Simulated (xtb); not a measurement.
**C2H5Zn (SMILES [CH2][Zn][CH3]) at GFN2-xTB**

What is the solvation energy at fixed shape (ALPB, aniline) of C2H5Zn at GFN2-xTB? 

Program for the calculation: xtb 6.7.1 later snapshot.

## Step 1: The molecule

The species is C2H5Zn (8 atoms), meant as a doublet with charge 0. As SMILES, `[CH2][Zn][CH3]`. Geometry: a GFN2-xTB relaxation, a rough one for these elements and not checked as a minimum.

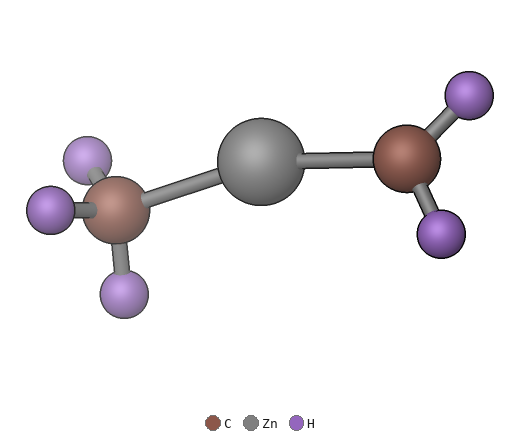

The structure, seen from a chosen angle (carbon brown, zinc grey, hydrogen purple).

## Step 2: Energy and one-electron properties at GFN2-xTB

Contents of input.xyz:

```xyz
8
start
C     -1.20408     1.20481    -1.44273
Zn     0.03187     0.39161    -0.12277
C      1.00298    -0.90018     1.09640
H     -1.92563     0.58261    -1.95555
H     -1.45187     2.24879    -1.55684
H      1.40535    -0.46095     2.00277
H      1.82798    -1.38247     0.57928
H      0.31341    -1.68421     1.39943
```

On the command line:

```console
$ xtb input.xyz -c 0 -u 1 --esp --gfn 2 -P 1 > xtb.out
```

The log of the run:

```text
* xtb version 6.7.1
[...]
          :  # basis functions                  17          :
[...]
          :  # electrons                        15          :
[...]
          :  Hamiltonian                  GFN2-xTB          :
[...]
          :  net charge                          0          :
          :  unpaired electrons                  1          :
[...]
   *** convergence criteria satisfied after 12 iterations ***
[...]
         ::                     SUMMARY                     ::
         :::::::::::::::::::::::::::::::::::::::::::::::::::::
         :: total energy              -7.224567434478 Eh    ::
         :: gradient norm              0.002147051777 Eh/a0 ::
         :: HOMO-LUMO gap              3.707151973524 eV    ::
         ::.................................................::
         :: SCC energy                -7.320063247800 Eh    ::
         :: -> isotropic ES            0.035694981968 Eh    ::
         :: -> anisotropic ES          0.002495148594 Eh    ::
         :: -> anisotropic XC          0.006750834118 Eh    ::
         :: -> dispersion             -0.002662789893 Eh    ::
         :: repulsion energy           0.095495813322 Eh    ::
         :: add. restraining           0.000000000000 Eh    ::
         :: total charge              -0.000000000000 e     ::
         :::::::::::::::::::::::::::::::::::::::::::::::::::::
[...]
         8        1.0000           -0.3213914              -8.7455 (HOMO)
         9                         -0.1851561              -5.0384 (LUMO)
[...]
     #   Z          covCN         q      C6AA      α(0)
     1   6          2.688    -0.203    33.344     9.450
     2  30          1.664     0.230   122.496    21.620
     3   6          3.602    -0.208    25.285     7.271
     4   1          0.925     0.038     2.474     2.460
     5   1          0.926     0.039     2.459     2.452
     6   1          0.925     0.036     2.507     2.476
     7   1          0.925     0.034     2.523     2.484
     8   1          0.925     0.033     2.539     2.492
[...]
     #   Z sym  total        # sym  WBO       # sym  WBO       # sym  WBO
 ---------------------------------------------------------------------------
     1   6      3.061 --     5      0.974     4      0.965     2      0.843
                             3      0.272
     2  30      1.734 --     1      0.843     3      0.768
     3   6      3.963 --     6      0.975     7      0.968     8      0.966
                             2      0.768     1      0.272
     4   1      0.999 --     1      0.965
     5   1      0.998 --     1      0.974
     6   1      0.999 --     3      0.975
     7   1      0.999 --     3      0.968
     8   1      0.999 --     3      0.966
 ---------------------------------------------------------------------------
[...]
molecular dipole:
                 x           y           z       tot (Debye)
 q only:        0.070       0.042       0.075
   full:        0.035       0.027       0.147       0.389
molecular quadrupole (traceless):
[...]
          | TOTAL ENERGY               -7.224567434478 Eh   |
          | GRADIENT NORM               0.002147051777 Eh/α |
          | HOMO-LUMO GAP               3.707151973524 eV   |
           -------------------------------------------------
[...]
```

Standard error:

```text
normal termination of xtb
```

Wall time 0.12 s (1 thread of Arm Neoverse V2, shared host).

Atomic charges (e):

| atom | Mulliken |
| --- | --- |
| C1 | -0.203 |
| Zn2 | +0.230 |
| C3 | -0.208 |
| H4 | +0.038 |
| H5 | +0.039 |
| H6 | +0.036 |
| H7 | +0.034 |
| H8 | +0.033 |

## Step 3: The charge distribution at GFN2-xTB (ALPB aniline)

Contents of .CHRG:

```
0
```

Contents of .UHF:

```
1
```

Contents of mol.xyz:

```xyz
8
C2H5Zn
C     -1.20408     1.20481    -1.44273
Zn     0.03187     0.39161    -0.12277
C      1.00298    -0.90018     1.09640
H     -1.92563     0.58261    -1.95555
H     -1.45187     2.24879    -1.55684
H      1.40535    -0.46095     2.00277
H      1.82798    -1.38247     0.57928
H      0.31341    -1.68421     1.39943
```

On the command line:

```console
$ xtb mol.xyz --esp --alpb aniline --parallel 1 > mol.out
```

The log of the run:

```text
* xtb version 6.7.1
[...]
      * Solvation model:               ALPB
        Solvent                        aniline
[...]
        Solvent mass                       9.3130E+01 g/mol
[...]
          :  # basis functions                  17          :
[...]
          :  # electrons                        15          :
[...]
          :  Hamiltonian                  GFN2-xTB          :
[...]
          :  net charge                          0          :
          :  unpaired electrons                  1          :
[...]
   *** convergence criteria satisfied after 12 iterations ***
[...]
         ::                     SUMMARY                     ::
         :::::::::::::::::::::::::::::::::::::::::::::::::::::
         :: total energy              -7.232717163881 Eh    ::
         :: w/o Gsasa/hb/shift        -7.225208328326 Eh    ::
         :: gradient norm              0.002191854641 Eh/a0 ::
         :: HOMO-LUMO gap              3.718931973461 eV    ::
         ::.................................................::
         :: SCC energy                -7.328212977203 Eh    ::
         :: -> isotropic ES            0.037252723176 Eh    ::
         :: -> anisotropic ES          0.002556771206 Eh    ::
         :: -> anisotropic XC          0.006730621327 Eh    ::
         :: -> dispersion             -0.002668241023 Eh    ::
         :: -> Gsolv                  -0.008187971417 Eh    ::
         ::    -> Gelec               -0.000679135861 Eh    ::
         ::    -> Gsasa               -0.010377040979 Eh    ::
         ::    -> Ghb                 -0.000104213490 Eh    ::
         ::    -> Gshift               0.002972418914 Eh    ::
[...]
         8        1.0000           -0.3212908              -8.7428 (HOMO)
         9                         -0.1846226              -5.0238 (LUMO)
[...]
     #   Z          covCN         q      C6AA      α(0)
     1   6          2.688    -0.207    33.471     9.468
     2  30          1.664     0.240   122.355    21.608
     3   6          3.602    -0.210    25.338     7.279
     4   1          0.925     0.036     2.508     2.476
     5   1          0.926     0.037     2.489     2.467
     6   1          0.925     0.036     2.497     2.471
     7   1          0.925     0.035     2.519     2.482
     8   1          0.925     0.033     2.540     2.492
[...]
     #   Z sym  total        # sym  WBO       # sym  WBO       # sym  WBO
 ---------------------------------------------------------------------------
     1   6      3.055 --     5      0.974     4      0.966     2      0.837
                             3      0.271
     2  30      1.725 --     1      0.837     3      0.767
     3   6      3.963 --     6      0.975     7      0.969     8      0.966
                             2      0.767     1      0.271
     4   1      0.999 --     1      0.966
     5   1      0.999 --     1      0.974
     6   1      0.999 --     3      0.975
     7   1      0.999 --     3      0.969
     8   1      0.999 --     3      0.966
 ---------------------------------------------------------------------------
[...]
molecular dipole:
                 x           y           z       tot (Debye)
 q only:        0.094       0.031       0.098
   full:        0.050       0.020       0.162       0.434
molecular quadrupole (traceless):
[...]
          | TOTAL ENERGY               -7.232717163881 Eh   |
          | GRADIENT NORM               0.002191854641 Eh/α |
          | HOMO-LUMO GAP               3.718931973461 eV   |
           -------------------------------------------------
[...]
```

Standard error:

```text
normal termination of xtb
```

It took 0.12 s on 1 thread of Arm Neoverse V2, shared host.

Atomic charges (e):

| atom | Mulliken |
| --- | --- |
| C1 | -0.207 |
| Zn2 | +0.240 |
| C3 | -0.210 |
| H4 | +0.036 |
| H5 | +0.037 |
| H6 | +0.036 |
| H7 | +0.035 |
| H8 | +0.033 |

## Step 4: What came out

At GFN2-xTB:

| quantity | value |
| --- | --- |
| gas phase: total energy | -7.22457 Eh |
| gas phase: dipole moment | 0.39 D |
| gas phase: HOMO energy (partly filled) | -8.75 eV |
| gas phase: LUMO energy | -5.04 eV |
| gas phase: dispersion energy | -6.99 kJ/mol |
| gas phase: mean polarisability (D4 model) | 50.7 bohr³ |
| ALPB, aniline: total energy | -7.23272 Eh |
| ALPB, aniline: dipole moment | 0.43 D |
| ALPB, aniline: HOMO energy (partly filled) | -8.74 eV |
| ALPB, aniline: LUMO energy | -5.02 eV |
| ALPB, aniline: dispersion energy | -7.01 kJ/mol |
| ALPB, aniline: solvent term in the energy | -21.5 kJ/mol |
| ALPB, aniline: mean polarisability (D4 model) | 50.7 bohr³ |
| energy change from gas to solvent at fixed shape | -0.222 eV |

What this shows: The solvent model (ALPB, aniline) lowers the energy by 0.22 eV (−21.4 kJ/mol) at the same shape. Mulliken charges (gas phase) run from -0.21 on C3 to +0.23 on Zn2. Mulliken charges (ALPB, aniline) run from -0.21 on C3 to +0.24 on Zn2.
